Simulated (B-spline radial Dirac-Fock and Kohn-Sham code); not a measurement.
Neutral meitnerium. Level of theory: Dirac partial waves in the static Dirac–Fock field with Furness–McCarthy exchange, no polarisation or absorption; calculated with a B-spline radial atomic code.

Before looking at the plot, say what to expect. Its caption: Integrated elastic and transport cross sections for electrons against energy.

The elastic and first transport cross sections are 46.4 and 13.8 bohr² at 50.0 eV, 7.15 and 1.06 bohr² at 3.00 keV and 0.672 and 0.00185 bohr² at 300 keV. Their ratio goes from 3.4 through a lowest value of 2.2 at 200 eV and then grows to 360 as the scattering turns forward. The model is rough under about 200 eV.

The result:

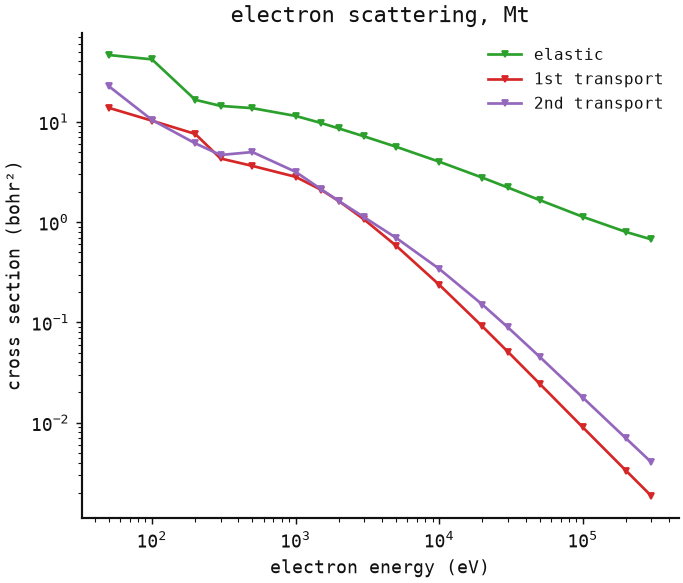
